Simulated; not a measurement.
## InHOF: geometry relaxation

InHOF, multiplicity 2, SMILES [O][InH][F], computed with UKS r2SCAN-D4/def2-TZVP.

Figures and captions count atoms from 1; the log counts them from 0 in places.

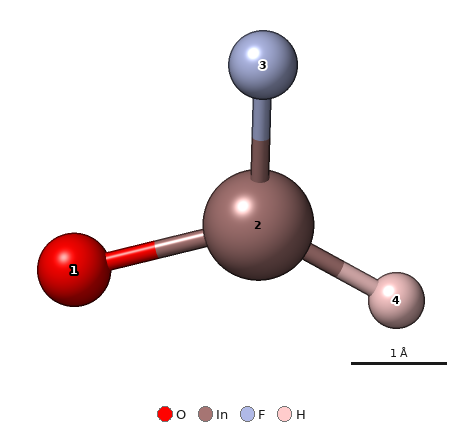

Fig. 1: The input geometry (ball-and-stick view, seen at a tilt; atoms are numbered from 1 in the order of the input). Sticks mark near contacts. Bond lengths as drawn: F–In 1.98 Å, H–In 1.71 Å and In–O 2.03 Å.

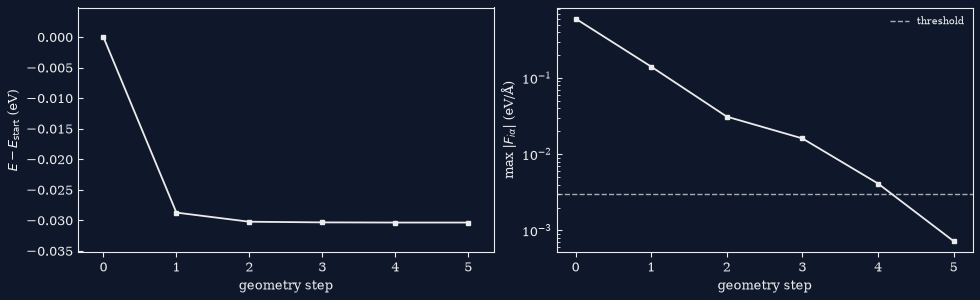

Fig. 2: Progress of the relaxation, step by step (the first geometry is step 0 here and step 1 in the log).

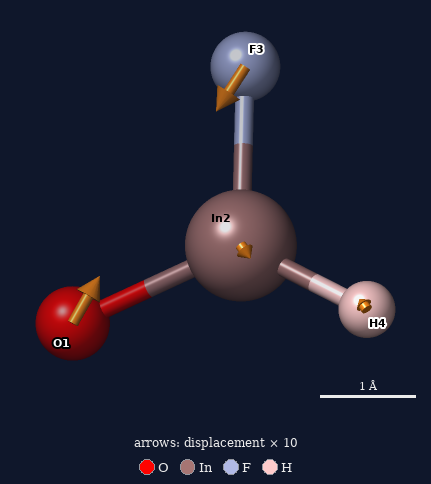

Fig. 3: The starting structure with the displacements as orange arrows, magnified 10 times (ball-and-stick view, seen at a tilt). The two geometries are laid on each other by the best rigid fit. The atom that moves furthest after the best rigid fit is O1 (0.058 Å). Largest moves by element: O 0.058 Å, F 0.057 Å, In 0.019 Å, H 0.015 Å. Among the contacts that change: O1–In2 2.032 → 1.994 Å, In2–F3 1.978 → 1.948 Å, In2–H4 1.713 → 1.682 Å. Among the angles that change: O1–In2–F3 108.6° → 105.8°, O1–In2–H4 130.9° → 132.9°. Over 5 geometry steps the energy falls by 0.030 eV. The largest force component goes from 0.6 to 0.00073 eV/Å. (Atoms are counted from 1 in the order of the input.)

These pictures come from the run below.

**Input file**
```yaml
crystal:
  periodic: [false, false, false]
  atoms:
    - { symbol: O, position_ang: [-1.849657, -0.64443, 0.046104] }
    - { symbol: In, position_ang: [0.027393, 0.122271, -0.087875] }
    - { symbol: F, position_ang: [1.272402, -1.083975, 0.865738] }
    - { symbol: H, position_ang: [0.605362, 1.545835, -0.844268] }
magnetization:
  spin_polarized: true
  initial_magnetization: 1
basis:
  gaussian: { orbitals: def2-TZVP }
hamiltonian:
  xc: r2scan
  dispersion: d4
output:
  forces: true
relax:
  f_tol: 0.003
  max_steps: 120
```

Run as:
```bash
dft run input.yaml --threads 1 --pin off --max-ram 2560MiB --backend cpu --events-out ev --progress --plain --runs-dir out
```

**Output**
```
The last accepted step is kept in [file] (removed where the run ends without a failure and the disk answers)
Engine: dft, aarch64-unknown-linux-gnu
Functional definition: r2SCAN
  parameter k0 = 0.174
  parameter k1 = 0.065
  parameter a1 = 4.9479
  exchange = r2scan_x(k0 = k0, k1 = k1, a1 = a1)
  correlation = r2scan_c
739 factors; their error is unknown
mean field evaluation 1: about -9939.0586 eV, gradient 6.0e1 eV
mean field evaluation 2: about -9733.5227 eV, gradient 1.5e2 eV
mean field evaluation 4: about -9952.1117 eV, gradient 2.7e1 eV
mean field evaluation 8: about -9954.6310 eV, gradient 5.6e-1 eV
mean field evaluation 16: about -9954.6273 eV, gradient 4.3e-3 eV
mean field evaluation 32: about -9954.6273 eV, gradient 2.5e-5 eV
mean field -9954.62729471 eV, -365.8258055920 hartree, gradient 1.4e-5 eV, S^2 0.757408; 4 other end points of the search recorded, 0 dependent functions left out
the calculation of the forces begins
reference -9954.62731490 eV, -365.8258063339 hartree; 20, 19 occupied and 98, 99 virtual orbitals, 739 factors
relax step   1: F+E_penalty+E_count = -9954.63859521 eV  Δ(F+E_penalty+E_count) = +0.000e0 eV  max|allowed force component| = 6.008e-1 eV/Å  Δτ_max = 0.0000 Å  (103 SCF iters, accepted)
these checks for a lower state are left out or cut short: starts, cluster_reference, orbital_swaps, neighbouring_geometries, increment
739 factors; their error is unknown
mean field -9954.65590442 eV, -365.8268569793 hartree, gradient 1.3e-5 eV, S^2 0.756876; 0 other end points of the search recorded, 0 dependent functions left out
the calculation of the forces begins
reference -9954.65592465 eV, -365.8268577228 hartree; 20, 19 occupied and 98, 99 virtual orbitals, 739 factors
relax step   2: F+E_penalty+E_count = -9954.66730654 eV  Δ(F+E_penalty+E_count) = -2.871e-2 eV  max|allowed force component| = 1.409e-1 eV/Å  Δτ_max = 0.0434 Å  (57 SCF iters, accepted)
these checks for a lower state are left out or cut short: starts, cluster_reference, orbital_swaps, neighbouring_geometries, increment
739 factors; their error is unknown
mean field evaluation 64: about -9954.6574 eV, gradient 1.8e-5 eV
mean field -9954.65739589 eV, -365.8269117899 hartree, gradient 3.9e-6 eV, S^2 0.756856; 0 other end points of the search recorded, 0 dependent functions left out
the calculation of the forces begins
reference -9954.65741606 eV, -365.8269125311 hartree; 20, 19 occupied and 98, 99 virtual orbitals, 739 factors
relax step   3: F+E_penalty+E_count = -9954.66880019 eV  Δ(F+E_penalty+E_count) = -1.494e-3 eV  max|allowed force component| = 3.114e-2 eV/Å  Δτ_max = 0.0147 Å  (59 SCF iters, accepted)
these checks for a lower state are left out or cut short: starts, cluster_reference, orbital_swaps, neighbouring_geometries, increment
739 factors; their error is unknown
mean field -9954.65749865 eV, -365.8269155663 hartree, gradient 4.5e-6 eV, S^2 0.756875; 0 other end points of the search recorded, 0 dependent functions left out
the calculation of the forces begins
reference -9954.65751881 eV, -365.8269163070 hartree; 20, 19 occupied and 98, 99 virtual orbitals, 739 factors
relax step   4: F+E_penalty+E_count = -9954.66890788 eV  Δ(F+E_penalty+E_count) = -1.077e-4 eV  max|allowed force component| = 1.613e-2 eV/Å  Δτ_max = 0.0100 Å  (58 SCF iters, accepted)
these checks for a lower state are left out or cut short: starts, cluster_reference, orbital_swaps, neighbouring_geometries, increment
739 factors; their error is unknown
mean field -9954.65752730 eV, -365.8269166192 hartree, gradient 1.1e-5 eV, S^2 0.756866; 0 other end points of the search recorded, 0 dependent functions left out
the calculation of the forces begins
reference -9954.65754746 eV, -365.8269173601 hartree; 20, 19 occupied and 98, 99 virtual orbitals, 739 factors
relax step   5: F+E_penalty+E_count = -9954.66893537 eV  Δ(F+E_penalty+E_count) = -2.749e-5 eV  max|allowed force component| = 4.132e-3 eV/Å  Δτ_max = 0.0032 Å  (58 SCF iters, accepted)
these checks for a lower state are left out or cut short: starts, cluster_reference, orbital_swaps, neighbouring_geometries, increment
739 factors; their error is unknown
mean field evaluation 96: about -9954.6625 eV, gradient 1.6e-1 eV
mean field -9954.65752812 eV, -365.8269166492 hartree, gradient 1.1e-5 eV, S^2 0.756867; 0 other end points of the search recorded, 0 dependent functions left out
the calculation of the forces begins
reference -9954.65754828 eV, -365.8269173902 hartree; 20, 19 occupied and 98, 99 virtual orbitals, 739 factors
relax step   6: F+E_penalty+E_count = -9954.66893621 eV  Δ(F+E_penalty+E_count) = -8.407e-7 eV  max|allowed force component| = 7.255e-4 eV/Å  Δτ_max = 0.0004 Å  (45 SCF iters, accepted)
739 factors; their error is unknown
mean field evaluation 128: about -9954.6575 eV, gradient 2.5e-4 eV
mean field -9954.65752812 eV, -365.8269166492 hartree, gradient 1.1e-5 eV, S^2 0.756867; 5 other end points of the search recorded, 0 dependent functions left out
the calculation of the forces begins
reference -9954.65754828 eV, -365.8269173902 hartree; 20, 19 occupied and 98, 99 virtual orbitals, 739 factors
Total energy: -9954.66895637 eV, -365.8273366298 hartree
Atom 0 at    -1.795383    -0.656498     0.062379 Å, force     0.000208     0.000076     0.000100 eV/Å
Atom 1 at     0.025774     0.139014    -0.096163 Å, force    -0.000582     0.000447    -0.000726 eV/Å
Atom 2 at     1.218455    -1.075455     0.850431 Å, force     0.000389    -0.000353     0.000379 eV/Å
Atom 3 at     0.606654     1.532640    -0.836948 Å, force    -0.000015    -0.000170     0.000246 eV/Å
Dipole moment:     0.056819     0.580212    -0.341062 e Å
```

**Trajectory as extended XYZ (Å, eV, eV/Å), 6 frames, from step=1 to step=6**
```
4
Properties=species:S:1:pos:R:3:forces:R:3 step=1 energy=-9954.63860
O    -1.8497   -0.6444    0.0461    0.6008   0.2103  -0.0241
In    0.0274    0.1223   -0.0879   -0.0430  -0.2825   0.1736
F     1.2724   -1.0840    0.8657   -0.4365   0.3691  -0.3039
H     0.6054    1.5458   -0.8443   -0.1213  -0.2969   0.1543
4
Properties=species:S:1:pos:R:3:forces:R:3 step=2 energy=-9954.66731
O    -1.8067   -0.6401    0.0505    0.0594  -0.0024   0.0121
In    0.0296    0.1317   -0.0911   -0.0647  -0.1409   0.0736
F     1.2386   -1.0724    0.8522   -0.0530   0.0212  -0.0221
H     0.5940    1.5205   -0.8319    0.0582   0.1221  -0.0635
4
Properties=species:S:1:pos:R:3:forces:R:3 step=3 energy=-9954.66880
O    -1.7987   -0.6500    0.0579   -0.0043  -0.0120   0.0065
In    0.0277    0.1344   -0.0931   -0.0009   0.0311  -0.0192
F     1.2251   -1.0754    0.8516    0.0029  -0.0125   0.0081
H     0.6014    1.5307   -0.8367    0.0023  -0.0067   0.0045
4
Properties=species:S:1:pos:R:3:forces:R:3 step=4 energy=-9954.66891
O    -1.7935   -0.6569    0.0630    0.0088   0.0057  -0.0019
In    0.0278    0.1401   -0.0965   -0.0148  -0.0161   0.0071
F     1.2162   -1.0777    0.8514    0.0008   0.0062  -0.0036
H     0.6050    1.5341   -0.8381    0.0053   0.0043  -0.0016
4
Properties=species:S:1:pos:R:3:forces:R:3 step=5 energy=-9954.66893
O    -1.7953   -0.6563    0.0623    0.0001  -0.0002   0.0001
In    0.0261    0.1388   -0.0961   -0.0026   0.0041  -0.0028
F     1.2184   -1.0756    0.8506    0.0025  -0.0023   0.0018
H     0.6063    1.5328   -0.8370   -0.0001  -0.0016   0.0009
4
Properties=species:S:1:pos:R:3:forces:R:3 step=6 energy=-9954.66894
O    -1.7954   -0.6565    0.0624    0.0002   0.0001   0.0001
In    0.0258    0.1390   -0.0962   -0.0006   0.0004  -0.0007
F     1.2185   -1.0755    0.8504    0.0004  -0.0004   0.0004
H     0.6067    1.5326   -0.8369    0.0000  -0.0002   0.0002
```

**Key numbers**

| quantity | value |
| --- | --- |
| outcome | converged |
| total energy | −9954.6690 eV |
| mean-field energy | −9954.6575 eV |
| ⟨S²⟩ | 0.757 |
| largest force (length of the vector) at the end | 0.001 eV/Å |
| hardware | 1 thread of Arm Neoverse V2, 24 GiB of memory available, shared host |
| wall time | 1.9 min |
| peak memory | 0.25 GiB |
